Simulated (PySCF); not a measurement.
# C3H10OSi: NMR shifts at several levels of theory, part 2 of 2

PySCF 2.14.0. Atoms count from 0.

### 8 NMR shieldings: OPBE/pcSseg-1

Job settings and geometry (Å):

```
{"job": {"kind": "nmr", "xc": "OPBE", "basis": "pcSseg-1", "pop": false}, "charge": 0, "multiplicity": 1}
C     -0.672133     1.327996     0.462214
C     -0.321688    -0.148566     0.541830
C     -1.549524    -1.035141     0.597400
O      0.440219    -0.543630    -0.584896
Si     2.051962    -0.218361    -0.827916
H     -1.274431     1.636677     1.329928
H     -1.249321     1.530115    -0.453481
H      0.233332     1.954201     0.439946
H      0.277797    -0.319363     1.459981
H     -1.253580    -2.093411     0.629334
H     -2.158074    -0.812231     1.486469
H     -2.167561    -0.879688    -0.300458
H      2.817071    -0.440308     0.441690
H      2.524282    -1.152799    -1.885528
H      2.292053     1.189202    -1.276595
```

Level: GIAO OPBE/pcSseg-1 NMR shielding, non-relativistic, gas phase.

The log of the run:

```text
coarse grid: 12168 points
cycle   1  E = -484.7449804052  dE =  1.645e-01  |g| = 7.625e-01  |ddm| = 3.235e+00
cycle   2  E = -484.2645978316  dE =  4.804e-01  |g| = 1.677e+00  |ddm| = 2.734e+00
cycle   3  E = -484.8580730915  dE = -5.935e-01  |g| = 2.198e-01  |ddm| = 2.299e+00
cycle   4  E = -484.8681076230  dE = -1.003e-02  |g| = 7.933e-02  |ddm| = 2.427e-01
cycle   5  E = -484.8695025681  dE = -1.395e-03  |g| = 1.422e-02  |ddm| = 7.028e-02
cycle   6  E = -484.8695490967  dE = -4.653e-05  |g| = 6.230e-03  |ddm| = 1.912e-02
cycle   7  E = -484.8695572748  dE = -8.178e-06  |g| = 1.288e-03  |ddm| = 5.197e-03
final grid: 110480 points
cycle   8  E = -484.9066909500  dE = -6.207e-05  |g| = 2.609e-02  |ddm| = 4.800e-02
cycle   9  E = -484.9063100697  dE =  3.809e-04  |g| = 5.222e-02  |ddm| = 5.840e-02
cycle  10  E = -484.9068060593  dE = -4.960e-04  |g| = 3.538e-03  |ddm| = 4.248e-02
cycle  11  E = -484.9068085510  dE = -2.492e-06  |g| = 1.272e-03  |ddm| = 4.558e-03
cycle  12  E = -484.9068089495  dE = -3.985e-07  |g| = 1.291e-04  |ddm| = 1.206e-03
cycle  13  E = -484.9068089530  dE = -3.560e-09  |g| = 5.082e-05  |ddm| = 1.645e-04
cycle  14  E = -484.9068089536  dE = -5.826e-10  |g| = 1.323e-05  |ddm| = 4.601e-05
converged SCF energy = -484.9068089536

GIAO shielding tensors (ppm)
atom      isotropic    diamagn.    paramagn.     s11        s22        s33       span
  0 C      161.293     249.578     -88.284    147.242    152.923    183.715     36.473
  1 C      114.457     242.981    -128.524     88.083     98.833    156.454     68.371
  2 C      159.143     247.347     -88.204    141.974    150.812    184.643     42.669
  3 O      279.366     396.805    -117.439    241.117    293.160    303.822     62.706
  4 Si     393.603     880.637    -487.035    341.379    356.270    483.159    141.780
  5 H       30.248      29.947       0.301     26.331     28.063     36.349     10.019
  6 H       30.223      30.571      -0.348     27.671     28.248     34.751      7.080
  7 H       29.739      31.057      -1.317     25.484     28.758     34.976      9.491
  8 H       27.343      31.730      -4.387     24.818     26.725     30.486      5.669
  9 H       29.787      29.287       0.500     26.005     27.797     35.560      9.555
 10 H       30.301      29.029       1.272     26.353     28.111     36.440     10.087
 11 H       30.060      29.622       0.438     27.347     28.362     34.471      7.124
 12 H       26.304      29.267      -2.964     23.560     24.341     31.009      7.450
 13 H       26.364      28.797      -2.433     23.106     24.604     31.383      8.277
 14 H       26.169      29.288      -3.119     22.679     24.715     31.113      8.434
```

It took 30 s on 1 thread of Arm Neoverse N1, shared host; peak memory 0.75 GiB.

In short: δ C1 70.7, C0 24.9, O3 52.7, Si4 -33.3, H12 4.95, H8 3.89 ppm (means over like atoms).

### 9 Shielding tensors: KT2/pcSseg-1

Settings changed since step 8:

```diff
@@ -1,2 +1,2 @@
-{"job": {"kind": "nmr", "xc": "OPBE", "basis": "pcSseg-1", "pop": false}, "charge": 0, "multiplicity": 1}
+{"job": {"kind": "nmr", "xc": "KT2", "basis": "pcSseg-1", "pop": false}, "charge": 0, "multiplicity": 1}
 C     -0.672133     1.327996     0.462214
```

Level: GIAO KT2/pcSseg-1 NMR shielding, non-relativistic, gas phase.

The log of the run:

```text
coarse grid: 12168 points
cycle   1  E = -490.5054112914  dE =  2.298e-01  |g| = 8.410e-01  |ddm| = 3.209e+00
cycle   2  E = -489.8217503287  dE =  6.837e-01  |g| = 1.947e+00  |ddm| = 3.334e+00
cycle   3  E = -490.6369376147  dE = -8.152e-01  |g| = 2.397e-01  |ddm| = 2.945e+00
cycle   4  E = -490.6486860326  dE = -1.175e-02  |g| = 1.033e-01  |ddm| = 3.015e-01
cycle   5  E = -490.6511058477  dE = -2.420e-03  |g| = 1.737e-02  |ddm| = 8.798e-02
cycle   6  E = -490.6511801567  dE = -7.431e-05  |g| = 6.936e-03  |ddm| = 2.405e-02
cycle   7  E = -490.6511901973  dE = -1.004e-05  |g| = 1.691e-03  |ddm| = 6.228e-03
cycle   8  E = -490.6511909014  dE = -7.042e-07  |g| = 3.663e-04  |ddm| = 2.017e-03
final grid: 110480 points
cycle   9  E = -490.7134743084  dE = -1.660e-04  |g| = 1.715e-02  |ddm| = 4.104e-02
cycle  10  E = -490.7133618110  dE =  1.125e-04  |g| = 2.773e-02  |ddm| = 3.688e-02
cycle  11  E = -490.7135203882  dE = -1.586e-04  |g| = 5.290e-03  |ddm| = 2.888e-02
cycle  12  E = -490.7135249989  dE = -4.611e-06  |g| = 1.625e-03  |ddm| = 5.466e-03
cycle  13  E = -490.7135256266  dE = -6.277e-07  |g| = 1.332e-04  |ddm| = 1.348e-03
cycle  14  E = -490.7135256297  dE = -3.176e-09  |g| = 6.123e-05  |ddm| = 1.675e-04
cycle  15  E = -490.7135256306  dE = -8.966e-10  |g| = 1.007e-05  |ddm| = 5.435e-05
converged SCF energy = -490.7135256306

GIAO shielding tensors (ppm)
atom      isotropic    diamagn.    paramagn.     s11        s22        s33       span
  0 C      158.060     250.027     -91.967    142.607    149.027    182.546     39.940
  1 C      109.563     244.006    -134.443     83.328     93.293    152.068     68.740
  2 C      156.089     247.868     -91.779    137.466    146.995    183.805     46.340
  3 O      270.403     398.326    -127.922    226.111    285.766    299.333     73.222
  4 Si     395.450     882.277    -486.827    339.958    356.294    490.099    150.141
  5 H       30.164      29.938       0.226     26.360     27.986     36.144      9.784
  6 H       30.204      30.814      -0.610     27.797     28.304     34.512      6.716
  7 H       29.684      31.218      -1.534     25.508     28.674     34.870      9.362
  8 H       27.292      31.977      -4.684     25.009     26.642     30.226      5.218
  9 H       29.724      29.405       0.320     26.052     27.677     35.444      9.392
 10 H       30.227      29.044       1.183     26.352     28.066     36.263      9.910
 11 H       30.040      29.898       0.142     27.504     28.347     34.268      6.764
 12 H       26.221      29.291      -3.070     23.486     24.268     30.908      7.422
 13 H       26.272      28.774      -2.502     23.027     24.471     31.317      8.289
 14 H       26.106      29.337      -3.231     22.595     24.635     31.086      8.491
```

Run time: 31 s. Hardware: 1 thread of Arm Neoverse N1, shared host; peak memory 0.74 GiB.

Key values: δ C1 73.7, C0 26.1, O3 60.3, Si4 -34.4, H12 4.98, H8 3.89 ppm (means over like atoms).

### 10 Nuclear shieldings: KT3/pcSseg-1

Settings changed since step 9:

```diff
@@ -1,2 +1,2 @@
-{"job": {"kind": "nmr", "xc": "KT2", "basis": "pcSseg-1", "pop": false}, "charge": 0, "multiplicity": 1}
+{"job": {"kind": "nmr", "xc": "KT3", "basis": "pcSseg-1", "pop": false}, "charge": 0, "multiplicity": 1}
 C     -0.672133     1.327996     0.462214
```

Level: GIAO KT3/pcSseg-1 NMR shielding, non-relativistic, gas phase.

The log of the run:

```text
coarse grid: 12168 points
cycle   1  E = -490.0681120393  dE =  2.019e-01  |g| = 8.453e-01  |ddm| = 3.229e+00
cycle   2  E = -489.4017128663  dE =  6.664e-01  |g| = 1.926e+00  |ddm| = 3.373e+00
cycle   3  E = -490.2030547339  dE = -8.013e-01  |g| = 2.384e-01  |ddm| = 2.961e+00
cycle   4  E = -490.2146230452  dE = -1.157e-02  |g| = 1.045e-01  |ddm| = 2.964e-01
cycle   5  E = -490.2171064322  dE = -2.483e-03  |g| = 1.705e-02  |ddm| = 8.929e-02
cycle   6  E = -490.2171776048  dE = -7.117e-05  |g| = 7.066e-03  |ddm| = 2.337e-02
cycle   7  E = -490.2171881780  dE = -1.057e-05  |g| = 1.559e-03  |ddm| = 6.154e-03
cycle   8  E = -490.2171887790  dE = -6.010e-07  |g| = 3.396e-04  |ddm| = 1.931e-03
final grid: 110480 points
cycle   9  E = -490.2721807998  dE = -1.391e-04  |g| = 2.052e-02  |ddm| = 4.235e-02
cycle  10  E = -490.2719751540  dE =  2.056e-04  |g| = 3.841e-02  |ddm| = 4.513e-02
cycle  11  E = -490.2722391957  dE = -2.640e-04  |g| = 4.092e-03  |ddm| = 3.508e-02
cycle  12  E = -490.2722421398  dE = -2.944e-06  |g| = 4.687e-04  |ddm| = 4.241e-03
cycle  13  E = -490.2722422014  dE = -6.156e-08  |g| = 1.085e-04  |ddm| = 6.239e-04
cycle  14  E = -490.2722422039  dE = -2.568e-09  |g| = 3.351e-05  |ddm| = 1.123e-04
cycle  15  E = -490.2722422043  dE = -3.470e-10  |g| = 5.830e-06  |ddm| = 4.855e-05
converged SCF energy = -490.2722422043

GIAO shielding tensors (ppm)
atom      isotropic    diamagn.    paramagn.     s11        s22        s33       span
  0 C      157.638     249.095     -91.457    142.935    148.845    181.134     38.198
  1 C      110.100     243.364    -133.264     84.443     95.010    150.848     66.405
  2 C      155.648     246.960     -91.311    138.028    146.725    182.192     44.164
  3 O      271.488     398.338    -126.850    232.868    284.696    296.901     64.032
  4 Si     403.800     881.602    -477.802    352.857    367.661    490.883    138.025
  5 H       30.308      29.995       0.313     26.548     28.191     36.185      9.638
  6 H       30.335      30.924      -0.589     27.940     28.459     34.606      6.666
  7 H       29.841      31.380      -1.539     25.738     28.889     34.896      9.158
  8 H       27.474      32.062      -4.588     25.097     26.852     30.473      5.376
  9 H       29.884      29.522       0.362     26.277     27.915     35.460      9.183
 10 H       30.358      29.093       1.264     26.550     28.248     36.276      9.726
 11 H       30.178      29.993       0.185     27.647     28.527     34.359      6.712
 12 H       26.573      29.576      -3.004     23.870     24.627     31.221      7.351
 13 H       26.634      29.044      -2.410     23.402     24.849     31.650      8.248
 14 H       26.451      29.619      -3.168     22.985     25.011     31.359      8.374
```

Wall time 31 s (1 thread of Arm Neoverse N1, shared host); peak memory 0.75 GiB.

In short: δ C1 72.2, C0 25.7, O3 57.5, Si4 -38.3, H12 4.77, H8 3.85 ppm (means over like atoms).

### 11 NMR shieldings: B97-D/pcSseg-1

Settings changed since step 10:

```diff
@@ -1,2 +1,2 @@
-{"job": {"kind": "nmr", "xc": "KT3", "basis": "pcSseg-1", "pop": false}, "charge": 0, "multiplicity": 1}
+{"job": {"kind": "nmr", "xc": "B97-D", "basis": "pcSseg-1", "pop": false}, "charge": 0, "multiplicity": 1}
 C     -0.672133     1.327996     0.462214
```

Level: GIAO B97-D/pcSseg-1 NMR shielding, non-relativistic, gas phase.

The log of the run:

```text
coarse grid: 12168 points
cycle   1  E = -484.7154407263  dE =  1.816e-01  |g| = 8.513e-01  |ddm| = 3.251e+00
cycle   2  E = -484.0636105614  dE =  6.518e-01  |g| = 1.935e+00  |ddm| = 3.165e+00
cycle   3  E = -484.8483000717  dE = -7.847e-01  |g| = 2.428e-01  |ddm| = 2.773e+00
cycle   4  E = -484.8601411887  dE = -1.184e-02  |g| = 1.032e-01  |ddm| = 2.903e-01
cycle   5  E = -484.8625254448  dE = -2.384e-03  |g| = 1.718e-02  |ddm| = 8.681e-02
cycle   6  E = -484.8625978195  dE = -7.237e-05  |g| = 7.229e-03  |ddm| = 2.354e-02
cycle   7  E = -484.8626086865  dE = -1.087e-05  |g| = 1.640e-03  |ddm| = 6.080e-03
cycle   8  E = -484.8626093330  dE = -6.465e-07  |g| = 3.129e-04  |ddm| = 1.791e-03
final grid: 110480 points
cycle   9  E = -484.9042092186  dE = -8.313e-05  |g| = 8.004e-03  |ddm| = 3.266e-02
cycle  10  E = -484.9041917008  dE =  1.752e-05  |g| = 1.121e-02  |ddm| = 1.645e-02
cycle  11  E = -484.9042204474  dE = -2.875e-05  |g| = 2.372e-03  |ddm| = 1.205e-02
cycle  12  E = -484.9042213285  dE = -8.810e-07  |g| = 1.032e-03  |ddm| = 2.577e-03
cycle  13  E = -484.9042215424  dE = -2.140e-07  |g| = 9.833e-05  |ddm| = 7.777e-04
cycle  14  E = -484.9042215446  dE = -2.183e-09  |g| = 3.505e-05  |ddm| = 1.342e-04
cycle  15  E = -484.9042215449  dE = -2.290e-10  |g| = 1.086e-05  |ddm| = 2.953e-05
converged SCF energy = -484.9042215449

GIAO shielding tensors (ppm)
atom      isotropic    diamagn.    paramagn.     s11        s22        s33       span
  0 C      153.857     248.722     -94.866    138.928    145.055    177.587     38.659
  1 C      105.927     242.820    -136.893     79.768     89.999    148.016     68.248
  2 C      151.681     246.482     -94.801    133.609    142.808    178.626     45.017
  3 O      272.490     398.544    -126.054    235.294    286.683    295.492     60.198
  4 Si     387.064     880.250    -493.186    335.778    351.533    473.880    138.102
  5 H       30.373      29.977       0.395     26.658     28.307     36.153      9.496
  6 H       30.362      30.894      -0.532     27.990     28.529     34.566      6.576
  7 H       29.895      31.319      -1.424     25.845     28.983     34.855      9.010
  8 H       27.525      31.881      -4.356     25.171     26.952     30.452      5.281
  9 H       29.926      29.454       0.472     26.367     28.011     35.401      9.034
 10 H       30.439      29.080       1.360     26.689     28.364     36.266      9.577
 11 H       30.204      29.945       0.259     27.709     28.592     34.310      6.600
 12 H       26.628      29.617      -2.989     23.900     24.713     31.272      7.372
 13 H       26.699      29.084      -2.386     23.437     24.931     31.728      8.291
 14 H       26.498      29.652      -3.154     23.016     25.076     31.401      8.385
```

Run time: 31 s. Hardware: 1 thread of Arm Neoverse N1, shared host; peak memory 0.75 GiB.

In short: δ C1 73.2, C0 26.4, O3 57.9, Si4 -39.8, H12 4.80, H8 3.89 ppm (means over like atoms).

### 12 Shielding tensors: B3LYP/pcSseg-1

Settings changed since step 11:

```diff
@@ -1,2 +1,2 @@
-{"job": {"kind": "nmr", "xc": "B97-D", "basis": "pcSseg-1", "pop": false}, "charge": 0, "multiplicity": 1}
+{"job": {"kind": "nmr", "xc": "B3LYP", "basis": "pcSseg-1", "pop": false}, "charge": 0, "multiplicity": 1}
 C     -0.672133     1.327996     0.462214
```

Level: GIAO B3LYP/pcSseg-1 NMR shielding, non-relativistic, gas phase.

The log of the run:

```text
coarse grid: 12168 points
cycle   1  E = -484.9194084911  dE =  2.314e-01  |g| = 7.715e-01  |ddm| = 3.197e+00
cycle   2  E = -484.6735952187  dE =  2.458e-01  |g| = 1.359e+00  |ddm| = 1.922e+00
cycle   3  E = -485.0286540561  dE = -3.551e-01  |g| = 1.463e-01  |ddm| = 1.479e+00
cycle   4  E = -485.0326652729  dE = -4.011e-03  |g| = 4.929e-02  |ddm| = 1.375e-01
cycle   5  E = -485.0332331585  dE = -5.679e-04  |g| = 6.422e-03  |ddm| = 3.953e-02
cycle   6  E = -485.0332415234  dE = -8.365e-06  |g| = 2.219e-03  |ddm| = 7.608e-03
final grid: 110480 points
cycle   7  E = -485.0802745099  dE = -2.016e-05  |g| = 8.321e-03  |ddm| = 2.021e-02
cycle   8  E = -485.0802607321  dE =  1.378e-05  |g| = 1.166e-02  |ddm| = 1.370e-02
cycle   9  E = -485.0802899002  dE = -2.917e-05  |g| = 1.154e-03  |ddm| = 8.110e-03
cycle  10  E = -485.0802901551  dE = -2.549e-07  |g| = 1.876e-04  |ddm| = 1.109e-03
cycle  11  E = -485.0802901617  dE = -6.597e-09  |g| = 4.986e-05  |ddm| = 2.036e-04
cycle  12  E = -485.0802901622  dE = -4.928e-10  |g| = 1.361e-05  |ddm| = 5.244e-05
converged SCF energy = -485.0802901622

GIAO shielding tensors (ppm)
atom      isotropic    diamagn.    paramagn.     s11        s22        s33       span
  0 C      153.670     248.174     -94.504    138.135    144.857    178.020     39.885
  1 C      106.624     241.647    -135.024     80.920     90.357    148.594     67.674
  2 C      151.377     245.916     -94.539    132.388    142.673    179.070     46.682
  3 O      276.562     398.976    -122.414    241.692    290.388    297.606     55.913
  4 Si     378.800     879.162    -500.362    327.267    342.958    466.174    138.907
  5 H       30.399      29.919       0.480     26.594     28.277     36.327      9.733
  6 H       30.326      30.719      -0.393     27.861     28.423     34.694      6.833
  7 H       29.896      31.194      -1.298     25.734     28.948     35.006      9.272
  8 H       27.674      31.758      -4.084     25.257     27.089     30.675      5.419
  9 H       29.898      29.337       0.561     26.212     27.946     35.536      9.324
 10 H       30.463      29.027       1.436     26.635     28.320     36.435      9.800
 11 H       30.165      29.779       0.386     27.545     28.527     34.423      6.878
 12 H       26.667      29.470      -2.803     23.891     24.784     31.326      7.435
 13 H       26.689      28.931      -2.242     23.383     24.875     31.810      8.427
 14 H       26.560      29.506      -2.946     23.065     25.164     31.451      8.386
```

Wall time 22 s (1 thread of Arm Neoverse N1, shared host); peak memory 0.73 GiB.

This run: δ C1 72.6, C0 26.7, O3 57.5, Si4 -40.9, H12 4.74, H8 3.71 ppm (means over like atoms).

### 13 Run by run: NMR shifts

Shifts (ppm), means over like atoms, with basis size and wall time:

```csv
run,C1,C0,H12,H8,H5,O3,Si4,functions,time
HF/pcSseg-1,61.4,25.4,4.31,3.22,1.21,22.1,-40.1,142,11 s
LDA/pcSseg-1,76.5,26.4,5.29,3.97,1.17,71.1,-32.8,142,24 s
PBE/pcSseg-1,74.5,26.4,5.04,3.90,1.18,64.6,-37.2,142,31 s
BLYP/pcSseg-1,75.8,27.1,4.90,3.88,1.19,69.5,-43.6,142,31 s
BP86/pcSseg-1,74.6,26.6,5.00,3.90,1.19,61.9,-36.8,142,29 s
OPBE/pcSseg-1,70.7,24.9,4.95,3.89,1.17,52.7,-33.3,142,30 s
KT2/pcSseg-1,73.7,26.1,4.98,3.89,1.17,60.3,-34.4,142,31 s
KT3/pcSseg-1,72.2,25.7,4.77,3.85,1.17,57.5,-38.3,142,31 s
B97-D/pcSseg-1,73.2,26.4,4.80,3.89,1.21,57.9,-39.8,142,31 s
B3LYP/pcSseg-1,72.6,26.7,4.74,3.71,1.19,57.5,-40.9,142,22 s
```

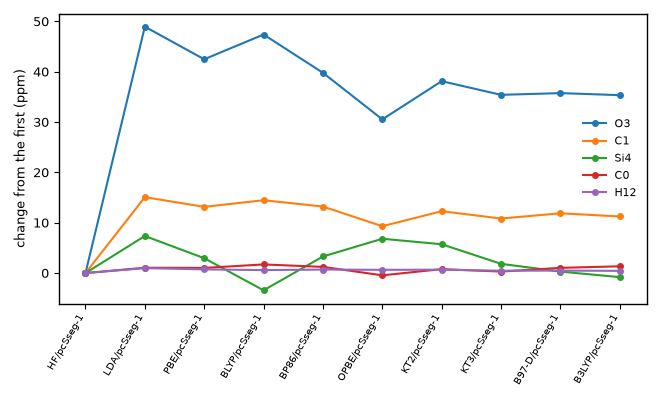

How five of the tabulated atoms move from run to run.

### 14 Summary of results

What follows sums up all 2 parts.

| quantity | value |
| --- | --- |
| point group | C1 |
| rotational constants (main isotopes) | 7.37, 2.27, 1.88 GHz |
| 13C shifts against TMS (HF/pcSseg-1, means over atoms taken as alike) | 61.4, 25.4 ppm |
| 1H shifts against TMS (HF/pcSseg-1, means over atoms taken as alike) | 4.31, 3.22, 1.21 ppm |
| 17O shifts against H2O (HF/pcSseg-1) | 22.1 ppm |
| 29Si shifts against TMS (HF/pcSseg-1) | -40.1 ppm |
| range of the shift of O3 | 22.1 to 71.1 ppm |

**Reading.** Single values in the summary come from the first run of each kind that ended normally (HF/pcSseg-1), which need not be the best level. The optimisation took 8 steps and gained 0.328 eV; among the close pairs (by a distance rule), O3–Si4 changed most, from 1.578 to 1.662 Å. The most deshielded carbon is C1 (sp3 CH bonded to O), at 61.4 ppm: pulled downfield by the heteroatom. At HF/pcSseg-1: Shielding is most anisotropic at Si4 (span 106 ppm, paramagnetic term -442 ppm). Across the 10 runs the shift of O3 moves most, between 22.1 (HF/pcSseg-1) and 71.1 ppm (LDA/pcSseg-1).
